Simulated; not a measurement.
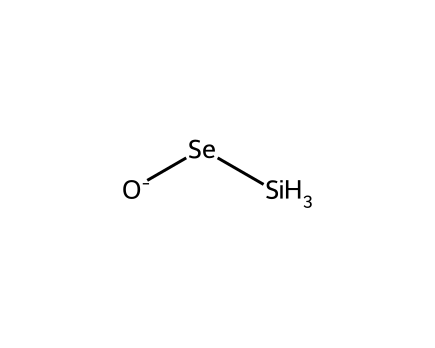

The picture comes from a calculation with the program.

Skeletal drawing of a molecule. Charge −1, singlet.

Write the SMILES.

Answer. [O-][Se][SiH3]

Give the formula, hydrogens included.

Answer. H3OSeSi, charge -1.

An optimisation with PBE0-D4/def2-TZVPD gave a structure of which point group?

Answer. Cs.

Time and hardware: the PBE0-D4/def2-TZVPD relaxation behind this (6 atoms in its input) took 34 s (wall time) on 2 threads of Arm Neoverse V2. The host was shared, so the time is rough. The program was a development build.
